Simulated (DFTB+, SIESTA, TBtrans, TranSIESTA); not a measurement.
## Green-function transport: C4 chain between two Li chains (relaxed at zero bias, lead layers held)

Which level of theory is enough for the transmission of C4 chain between two Li chains (relaxed at zero bias, lead layers held)? The current runs along the third cell vector; the first and last atoms are layers of the leads.

Program: SIESTA 5.4.2, TranSIESTA 5.4.2, TBtrans 5.4.2, DFTB+ 25.1 and DFTB+ 25.1, with a numpy script. Level of theory: PBE, numerical atomic orbitals (DZP), PseudoDojo norm-conserving files converted to PSML; other levels are named step by step, in the first sound run; inputs show where later runs differ. Results are calculated unless marked as measured.

**1. Starting point**

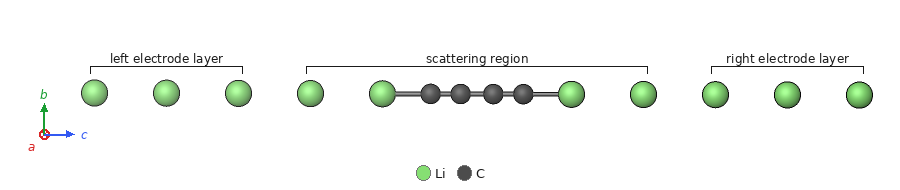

The starting structure, seen from the side, with the c axis across the page (lithium green, carbon dark grey).

The cell holds 14 atoms: 10 Li and 4 C. Its edges and angles: a = 9.000 Å, b = 9.000 Å, c = 34.297 Å, α = 90.0°, β = 90.0°, γ = 90.0°. Regions: left electrode layer, 3 atoms (3 Li); scattering region, 8 atoms (4 Li and 4 C); right electrode layer, 3 atoms (3 Li). Vacuum lies along a and b. The structure's axis is c.

**2. Relaxation with the leads held**

Contact distances set the coupling to the leads, so they are relaxed before any transport step; the lead layers are held so that they stay copies of the electrode cell.

File RELAX.fdf:

```
SystemLabel RELAX
NumberOfAtoms 14
NumberOfSpecies 2
%block ChemicalSpeciesLabel
  1 3 Li
  2 6 C
%endblock ChemicalSpeciesLabel
LatticeConstant 1.0 Ang
%block LatticeVectors
  9.000000 0.000000 0.000000
  0.000000 9.000000 0.000000
  0.000000 0.000000 34.297400
%endblock LatticeVectors
AtomicCoordinatesFormat Ang
%block AtomicCoordinatesAndAtomicSpecies
  4.500000 4.500000 1.475000 1
  4.500000 4.500000 4.425000 1
  4.500000 4.500000 7.375000 1
  4.500000 4.500000 10.325000 1
  4.500000 4.500000 13.275000 1
  4.500000 4.500000 15.248700 2
  4.500000 4.500000 16.478700 2
  4.500000 4.500000 17.818700 2
  4.500000 4.500000 19.048700 2
  4.500000 4.500000 21.022400 1
  4.500000 4.500000 23.972400 1
  4.500000 4.500000 26.922400 1
  4.500000 4.500000 29.872400 1
  4.500000 4.500000 32.822400 1
%endblock AtomicCoordinatesAndAtomicSpecies
XC.Functional GGA
XC.Authors PBE
PAO.BasisSize DZP
PAO.EnergyShift 0.01 Ry
PAO.SplitNorm 0.15
Mesh.Cutoff 300 Ry
ElectronicTemperature 800 K
Spin non-polarized
MaxSCFIterations 100
SCF.MustConverge false
SCF.DM.Tolerance 0.0002
SCF.H.Tolerance 0.002 eV
SCF.Mixer.Method Pulay
SCF.Mixer.Weight 0.1
SCF.Mixer.History 10
WriteMullikenPop 1
PAO.Polarization.NonPerturbative true
%block kgrid.MonkhorstPack
  1 0 0 0.0
  0 1 0 0.0
  0 0 3 0.0
%endblock kgrid.MonkhorstPack
MD.TypeOfRun Broyden
MD.Steps 40
MD.MaxForceTol 0.05 eV/Ang
MD.MaxDispl 0.15 Ang
Geometry.Must.Converge false
WriteForces true
WriteMDXmol true
%block Geometry.Constraints
  atom [1 -- 3]
  atom [12 -- 14]
%endblock Geometry.Constraints
```

The run is started by

```sh
$ OMP_NUM_THREADS=1 mpirun -n 2 siesta RELAX.fdf > relax.out
```

What it wrote:

```text
[set-up: chosen lines alone; mixer, timer, moment and ruler lines and repeats of a warning are left out throughout]
                           *  WELCOME TO SIESTA  *
reinit: Reading from file RELAX.fdf
reinit: System Label: RELAX
Semicore shell(s) with  2 electrons included in the valence for Li
%block PAO.Basis                 # Define Basis set
# WARNING: This information might be incomplete!
Li                    3                    # Species label, number of l-shells
 n=1   0   1                         # n, l, Nzeta
   2.447
   1.000
 n=2   0   2                         # n, l, Nzeta
   8.986      6.783
   1.000      1.000
 n=2   1   1                         # n, l, Nzeta
   8.986
   1.000
C                     3                    # Species label, number of l-shells
 n=2   0   2                         # n, l, Nzeta
   4.484      3.048
   1.000      1.000
 n=2   1   2                         # n, l, Nzeta
   5.436      3.692
   1.000      1.000
 n=3   2   1                         # n, l, Nzeta
   5.436
   1.000
%endblock PAO.Basis
siesta: System type = bulk
initatomlists: Number of atoms, orbitals, and projectors:     14   112   112
redata: Spin configuration                          = none
redata: Mesh Cutoff                                 =   300.0000 Ry
redata: Max. number of SCF Iter                     =      100
Total number of electrons:    46.000000
siesta: k-grid: Number of k-points = 2
  [ 1 -- 3 ]
  [ 12 -- 14 ]
                        Begin Broyden opt. move =      0
Attempting to read DM from file... Failed...
InitMesh: MESH = 96 x 96 x 360 = 3317760
InitMesh: Mesh cutoff (required, used) =   300.000   304.498 Ry
[...]
iscf     Eharris(eV)        E_KS(eV)     FreeEng(eV)     dDmax    Ef(eV) dHmax(eV)
   scf:    1    -2568.272828    -2584.170141    -2584.383549  1.897973 -3.824245 19.085253
   scf:    2    -2590.306776    -2591.416390    -2591.516770  0.101970 -3.888819  7.696523
   scf:    3    -2589.393271    -2592.865809    -2592.968482  0.080794 -3.895367  9.765343
   scf:    4    -2596.216026    -2595.599126    -2595.777825  0.069739 -3.961826  0.930233
   scf:    5    -2595.711076    -2595.683354    -2595.860773  0.014522 -3.949270  0.592080
   scf:    6    -2574.332758    -2588.578754    -2588.855711  0.089169 -3.775249 12.027295
   scf:    7    -2598.047122    -2594.790903    -2595.038855  0.060895 -3.846205  4.171189
   scf:    8    -2595.319534    -2595.070617    -2595.310414  0.011090 -3.843454  3.438601
   scf:    9    -2595.436927    -2595.680411    -2595.862744  0.041983 -3.859119  0.804195
   scf:   10    -2595.710528    -2595.698741    -2595.886137  0.003176 -3.853424  0.435010
   scf:   11    -2595.707702    -2595.705891    -2595.895053  0.003204 -3.848473  0.166214
   scf:   12    -2595.676456    -2595.696090    -2595.892295  0.003550 -3.838622  0.300309
[... 386 or more further cycles, with the geometry moves between them ...]
   scf:   13    -2596.069970    -2596.070965    -2596.245536  0.000482 -3.808936  0.018511
   scf:   14    -2596.071224    -2596.071096    -2596.245514  0.000071 -3.809034  0.028103
   scf:   15    -2596.070545    -2596.070828    -2596.245547  0.000129 -3.808915  0.011182
   scf:   16    -2596.070470    -2596.070651    -2596.245553  0.000076 -3.808849  0.001272
SCF Convergence by DM+H criterion
max |DM_out - DM_in|         :     0.0000758468
max |H_out - H_in|      (eV) :     0.0012723325
SCF cycle converged after 16 iterations
[...]
siesta: E_KS(eV) =            -2596.0707
[...]
Max    0.552936    constrained
[...]
Begin Broyden opt. move =     40
[...]
InitMesh: MESH = 96 x 96 x 360 = 3317760
InitMesh: Mesh cutoff (required, used) =   300.000   304.498 Ry
[...]
iscf     Eharris(eV)        E_KS(eV)     FreeEng(eV)     dDmax    Ef(eV) dHmax(eV)
   scf:    1    -2595.973440    -2596.070637    -2596.243928  0.004172 -3.806379  0.225692
   scf:    2    -2582.178292    -2591.445138    -2591.714240  0.066169 -3.732444  8.958721
   scf:    3    -2596.288660    -2596.071581    -2596.247345  0.064777 -3.805447  0.028505
   scf:    4    -2596.071101    -2596.071360    -2596.247373  0.000450 -3.805380  0.032258
   scf:    5    -2596.071360    -2596.071370    -2596.247386  0.000280 -3.805457  0.024275
   scf:    6    -2596.071558    -2596.071468    -2596.247399  0.000137 -3.805610  0.014588
   scf:    7    -2596.072427    -2596.071965    -2596.247398  0.000220 -3.806158  0.014296
   scf:    8    -2596.071532    -2596.071752    -2596.247408  0.000113 -3.806195  0.001448
SCF Convergence by DM+H criterion
max |DM_out - DM_in|         :     0.0001131438
max |H_out - H_in|      (eV) :     0.0014483694
SCF cycle converged after 8 iterations
[...]
siesta: E_KS(eV) =            -2596.0718
[...]
Max    0.018962    constrained
[...]
outcoor: Relaxed atomic coordinates (Ang):
[...]
siesta: Final energy (eV):
siesta:  Band Struct. =   -1224.773815
siesta:       Kinetic =    1835.248965
siesta:       Hartree =    1948.435642
siesta:         Edftu =       0.000000
siesta:       Eso     =       0.000000
siesta:    Ext. field =       0.000000
siesta:         Exch. =    -628.951650
siesta:         Corr. =     -39.326715
siesta:     Bulk bias =       0.000000
siesta:   Exch.-corr. =    -668.278365
siesta:  Ion-electron =   -6143.343653
siesta:       Ion-ion =     431.865659
siesta:       Ekinion =       0.000000
siesta: D3 dispersion =       0.000000
siesta:         Total =   -2596.071752
siesta:         Fermi =      -3.806195
siesta: Atomic forces (eV/Ang):
siesta:      1    0.000000    0.000000    0.046766
siesta:      2   -0.000000   -0.000000   -0.068869
siesta:      3    0.000000    0.000000   -0.043873
siesta:      4    0.000000    0.000000   -0.004496
siesta:      5   -0.000000   -0.000000   -0.003953
siesta:      6   -0.000000    0.000000    0.018962
siesta:      7    0.000000    0.000000   -0.009183
siesta:      8   -0.000000   -0.000000    0.004402
siesta:      9    0.000000    0.000000   -0.011907
siesta:     10   -0.000000   -0.000000    0.001574
siesta:     11   -0.000000   -0.000000    0.004695
siesta:     12    0.000000    0.000000    0.043828
siesta:     13   -0.000000   -0.000000    0.068835
siesta:     14    0.000000    0.000000   -0.046773
siesta: ----------------------------------------
siesta:    Tot   -0.000000   -0.000000    0.000007
[...]
WARNING: BASIS_ENTHALPY and BASIS_HARRIS_ENTHALPY files are deprecated. They will be removed in future releases.
[...]
Mulliken Atomic Populations:
Atom #   charge [q] valence [e]  Species
     1    -0.001076    3.001076  Li
     2     0.004058    2.995942  Li
     3    -0.000785    3.000785  Li
     4     0.104207    2.895793  Li
     5     0.154249    2.845751  Li
     6    -0.302069    4.302069  C
     7     0.041394    3.958606  C
     8     0.041424    3.958576  C
     9    -0.302077    4.302077  C
    10     0.154227    2.845773  Li
    11     0.104283    2.895717  Li
    12    -0.000809    3.000809  Li
    13     0.004055    2.995945  Li
    14    -0.001081    3.001081  Li
--------------------
 Total     0.000000
[...]
Job completed
Job completed
```

It took 63 min on 2 MPI ranks of Intel Xeon at 2.50GHz (Skylake/Cascade Lake), shared host; peak memory 0.9 GiB.

Relaxation path (22 of 30):

```csv
step,energy less that of the first step (eV)
1,0.0000
2,1.0114
5,-0.0213
6,0.1718
9,5.8034
10,1.8081
12,2.4712
14,-0.2621
16,0.7200
17,2.5494
20,-0.2738
21,-0.2581
24,-0.1258
25,0.3659
27,-0.3273
29,-0.3592
31,-0.2787
32,-0.3576
35,-0.2098
36,-0.1921
39,-0.3633
40,-0.3659
```

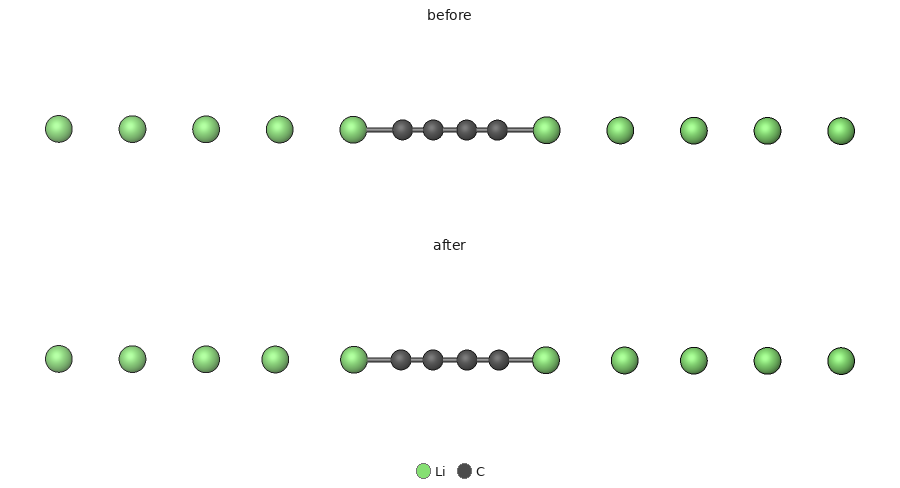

The structure before and after the relaxation, drawn at the same scale.

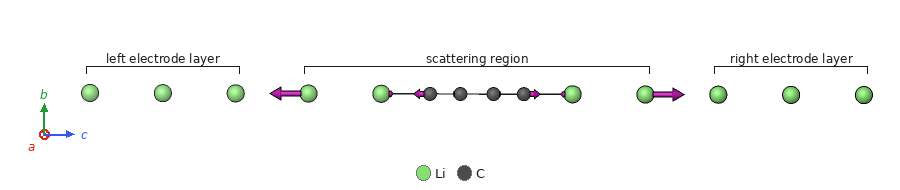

Displacements in the relaxation, exaggerated; the longest in the cell stands for 0.18 Å.

The atoms that moved most (Å):

```csv
atom,dx,dy,dz,length
Li4,0.000,0.000,-0.176,0.176
Li11,0.000,0.000,0.176,0.176
C9,0.000,0.000,0.062,0.062
C6,0.000,0.000,-0.062,0.062
Li5,0.000,0.000,0.028,0.028
Li10,0.000,0.000,-0.028,0.028
C8,0.000,0.000,0.013,0.013
C7,0.000,0.000,-0.013,0.013
```

The relaxed structure:

```xyz
14
Lattice="9.0000 0.0000 0.0000 0.0000 9.0000 0.0000 0.0000 0.0000 34.2974" Properties=species:S:1:pos:R:3
Li    4.5000    4.5000    1.4750
Li    4.5000    4.5000    4.4250
Li    4.5000    4.5000    7.3750
Li    4.5000    4.5000   10.1493
Li    4.5000    4.5000   13.3029
C     4.5000    4.5000   15.1864
C     4.5000    4.5000   16.4656
C     4.5000    4.5000   17.8319
C     4.5000    4.5000   19.1111
Li    4.5000    4.5000   20.9949
Li    4.5000    4.5000   24.1480
Li    4.5000    4.5000   26.9224
Li    4.5000    4.5000   29.8724
Li    4.5000    4.5000   32.8224
```

Numbers from this step:

```yaml
free_energy: -2596.2474 eV
fermi_energy: -3.806 eV
orbitals: 112
largest_force_component_on_a_free_atom: 0.01896 eV/Å
geometry_steps: 41
```

The path lists 30 of the run's 41 geometries, picked evenly, with step numbers rebuilt afterwards that can be off by one. From the first geometry to the last the energy changes by -0.367 eV.

**3. Bulk run of the lead**

This step: PBE, numerical atomic orbitals (DZP), PseudoDojo norm-conserving files converted to PSML; periodic bulk run (SIESTA 5.4.2).

System of this step: principal layer of the lead. The cell holds 3 atoms: 3 Li. Cell: a = 9.000 Å, b = 9.000 Å, c = 8.850 Å, α = 90.0°, β = 90.0°, γ = 90.0°. Vacuum lies along a and b. The structure's axis is c.

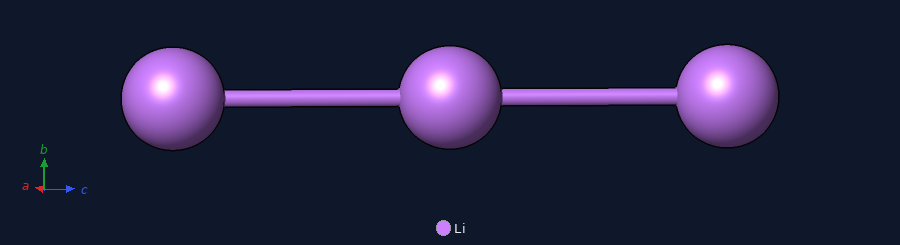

The cell of this step (lithium purple).

First the electrode alone: a periodic run of one principal layer, saved for the self-energies. Its Fermi level is the reference for all that follows.

File ELEC.fdf:

```
SystemLabel ELEC
NumberOfAtoms 3
NumberOfSpecies 2
%block ChemicalSpeciesLabel
  1 3 Li
  2 6 C
%endblock ChemicalSpeciesLabel
LatticeConstant 1.0 Ang
%block LatticeVectors
  9.000000 0.000000 0.000000
  0.000000 9.000000 0.000000
  0.000000 0.000000 8.850000
%endblock LatticeVectors
AtomicCoordinatesFormat Ang
%block AtomicCoordinatesAndAtomicSpecies
  4.500000 4.500000 1.475000 1
  4.500000 4.500000 4.425000 1
  4.500000 4.500000 7.375000 1
%endblock AtomicCoordinatesAndAtomicSpecies
XC.Functional GGA
XC.Authors PBE
PAO.BasisSize DZP
PAO.EnergyShift 0.01 Ry
PAO.SplitNorm 0.15
Mesh.Cutoff 300 Ry
ElectronicTemperature 300 K
Spin non-polarized
MaxSCFIterations 200
SCF.MustConverge true
SCF.DM.Tolerance 0.0001
SCF.H.Tolerance 0.001 eV
SCF.Mixer.Method Pulay
SCF.Mixer.Weight 0.1
SCF.Mixer.History 10
WriteMullikenPop 1
PAO.Polarization.NonPerturbative true
%block kgrid.MonkhorstPack
  1 0 0 0.0
  0 1 0 0.0
  0 0 34 0.0
%endblock kgrid.MonkhorstPack
Diag.ParallelOverK true
TS.HS.Save true
TS.DE.Save true
```

The run is started by

```sh
$ OMP_NUM_THREADS=1 mpirun -n 2 siesta ELEC.fdf > dzp.lead.out
```

What it wrote:

```text
[set-up: chosen lines alone; mixer, timer, moment and ruler lines and repeats of a warning are left out throughout]
                           *  WELCOME TO SIESTA  *
reinit: Reading from file ELEC.fdf
reinit: System Label: ELEC
Semicore shell(s) with  2 electrons included in the valence for Li
%block PAO.Basis                 # Define Basis set
# WARNING: This information might be incomplete!
Li                    3                    # Species label, number of l-shells
 n=1   0   1                         # n, l, Nzeta
   2.447
   1.000
 n=2   0   2                         # n, l, Nzeta
   8.986      6.783
   1.000      1.000
 n=2   1   1                         # n, l, Nzeta
   8.986
   1.000
C                     3                    # Species label, number of l-shells
 n=2   0   2                         # n, l, Nzeta
   4.484      3.048
   1.000      1.000
 n=2   1   2                         # n, l, Nzeta
   5.436      3.692
   1.000      1.000
 n=3   2   1                         # n, l, Nzeta
   5.436
   1.000
%endblock PAO.Basis
siesta: System type = bulk
initatomlists: Number of atoms, orbitals, and projectors:      3    18    24
redata: Spin configuration                          = none
redata: Mesh Cutoff                                 =   300.0000 Ry
redata: Max. number of SCF Iter                     =      200
Total number of electrons:     9.000000
siesta: k-grid: Number of k-points = 18
Attempting to read DM from file... Failed...
InitMesh: MESH = 96 x 96 x 96 = 884736
InitMesh: Mesh cutoff (required, used) =   300.000   314.456 Ry
[...]
iscf     Eharris(eV)        E_KS(eV)     FreeEng(eV)     dDmax    Ef(eV) dHmax(eV)
   scf:    1     -584.831377     -584.169948     -584.174345  0.687006 -3.631096  0.325367
   scf:    2     -584.170053     -584.170001     -584.174397  0.000983 -3.605451  0.290753
   scf:    3     -584.170430     -584.170219     -584.174610  0.008578 -3.385105  0.006179
   scf:    4     -584.170216     -584.170217     -584.174611  0.000112 -3.385257  0.001193
   scf:    5     -584.170218     -584.170218     -584.174611  0.000023 -3.384618  0.000297
SCF Convergence by DM+H criterion
max |DM_out - DM_in|         :     0.0000228470
max |H_out - H_in|      (eV) :     0.0002968947
SCF cycle converged after 5 iterations
[...]
siesta: E_KS(eV) =             -584.1702
[...]
Max    0.000000    constrained
[...]
siesta: Final energy (eV):
siesta:  Band Struct. =    -320.157019
siesta:       Kinetic =     422.618646
siesta:       Hartree =     266.096649
siesta:         Edftu =       0.000000
siesta:       Eso     =       0.000000
siesta:    Ext. field =       0.000000
siesta:         Exch. =    -125.861397
siesta:         Corr. =      -6.284397
siesta:     Bulk bias =       0.000000
siesta:   Exch.-corr. =    -132.145794
siesta:  Ion-electron =   -1105.179674
siesta:       Ion-ion =     -35.560045
siesta:       Ekinion =       0.000000
siesta: D3 dispersion =       0.000000
siesta:         Total =    -584.170218
siesta:         Fermi =      -3.384618
[...]
WARNING: BASIS_ENTHALPY and BASIS_HARRIS_ENTHALPY files are deprecated. They will be removed in future releases.
[...]
Mulliken Atomic Populations:
Atom #   charge [q] valence [e]  Species
     1    -0.000000    3.000000  Li
     2     0.000000    3.000000  Li
     3     0.000000    3.000000  Li
--------------------
 Total    -0.000000
[...]
Job completed
Job completed
```

Wall time 13 s (2 MPI ranks); peak memory 0.47 GiB.

Numbers from this step:

- free energy: -584.1746 eV
- Fermi energy: -3.385 eV
- orbitals: 18
- largest coupling past the next principal layer: 0 eV

SIESTA lists orbital radii in bohr. The longest on the lead's atoms, 8.99 bohr, is 4.76 Å, so two such orbitals overlap up to 9.51 Å; the nearest atoms of layers two apart are 11.80 Å apart. The projectors of the pseudopotentials let the Hamiltonian reach a little farther than the overlap.

The open system couples each principal layer to its neighbours alone. The stored Hamiltonian has no element past the next layer.

(Continued in part 2 of 4.)

[Logs are printed without paths, hosts, clocks, repeated set-up lines and the standing remarks that a program may print on its own settings, such as how far it seeks lower states.]

[Hosts, paths, dates, database ids (printed as entryN), source tags and the programs' standing remarks are cut or masked in the printed files.]

[The hand estimate by Mott's formula is printed only where it lies within 25 % of the full integral.]
